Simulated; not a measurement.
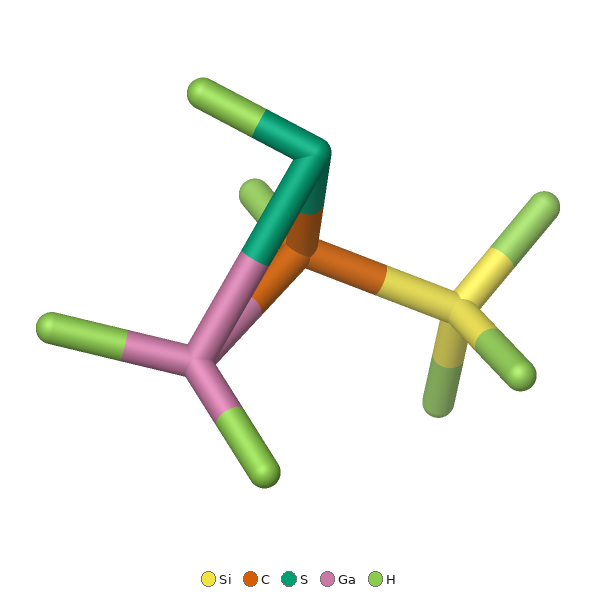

The structure as it stands in the input.

The calculation was set up as follows.

```yaml
crystal:
  periodic: [false, false, false]
  atoms:
    - {symbol: Si, position_ang: [-0.948215, 1.409929, -0.180070]}
    - {symbol: C, position_ang: [-0.395917, -0.310882, 0.268236]}
    - {symbol: S, position_ang: [0.897121, -0.264520, 1.577611]}
    - {symbol: Ga, position_ang: [1.028767, -1.132474, -0.848591]}
    - {symbol: H, position_ang: [-1.835286, 1.316518, -1.369591]}
    - {symbol: H, position_ang: [-1.690100, 2.079599, 0.924385]}
    - {symbol: H, position_ang: [0.242377, 2.236218, -0.513038]}
    - {symbol: H, position_ang: [-1.228938, -0.932793, 0.592334]}
    - {symbol: H, position_ang: [0.814109, -1.547305, 1.973586]}
    - {symbol: H, position_ang: [1.916289, -0.171173, -1.699309]}
    - {symbol: H, position_ang: [1.199793, -2.683117, -0.725573]}
basis:
  gaussian: {orbitals: def2-SVP}
magnetization: {spin_polarized: true, initial_magnetization: 0}
hamiltonian: {xc: {name: BLYP}}
md: {timestep: 0.5 fs, n_steps: 50, ensemble: nve, temperature: 500, initial_velocities: maxwell_boltzmann, seed: 446}
```

Command:

```sh
dft run in.yaml --threads 4 --pin off --events-out ev --progress --plain --max-ram 10444MiB
```

Output (its end):

```
mean field -72228.18810330 eV, -2654.3369547720 hartree, gradient 1.4e-5 eV, S^2 0.000000; 1 other end points of the search recorded, 0 dependent functions left out
the calculation of the forces begins
reference -72228.18849451 eV, -2654.3369691486 hartree; 37, 37 occupied and 80, 80 virtual orbitals, 1320 factors
md step    50: t =    25.00 fs  T =   236.7 K  F+E_penalty+E_count = -72228.18810330 eV  E_kin = 0.275354 eV  conserved = -72227.91274925 eV  (31 SCF iters)
Total energy: -72228.18849451 eV, -2654.3369691486 hartree
Atom 0 at    -1.017993     1.492183    -0.227416 Å, force     0.644319     0.305994     0.927180 eV/Å
Atom 1 at    -0.498407    -0.378494     0.208832 Å, force    -0.508170     1.547182     0.699213 eV/Å
Atom 2 at     0.972608    -0.321157     1.587492 Å, force    -0.745606     0.253962    -0.361482 eV/Å
Atom 3 at     1.042694    -1.134417    -0.823365 Å, force     0.224882    -0.514321    -0.418997 eV/Å
Atom 4 at    -2.130949     1.500684    -1.222986 Å, force     0.079194    -0.174473    -0.277950 eV/Å
Atom 5 at    -1.609874     2.406886     0.937810 Å, force     0.584511    -0.878739    -0.671379 eV/Å
Atom 6 at     0.277010     2.189294    -0.743893 Å, force    -0.838104    -0.322973     0.187620 eV/Å
Atom 7 at    -1.379474    -0.893930     0.687446 Å, force     0.665204    -0.031951    -0.366657 eV/Å
Atom 8 at     0.831503    -1.641201     1.817296 Å, force     0.067833    -0.412659     0.390728 eV/Å
Atom 9 at     1.986290    -0.086373    -1.536657 Å, force    -0.136060    -0.096357    -0.090730 eV/Å
Atom 10 at     1.244899    -2.727756    -0.788346 Å, force    -0.038003     0.324335    -0.017545 eV/Å
Dipole moment:    -0.194618    -0.158858     0.195248 e Å
```

Self-consistency was reached.

Run time: the run behind this (11 atoms in its input) took 59 s (wall time) on 4 threads of Intel Xeon 6975P-C. The host was shared with other jobs. The program was a development build.
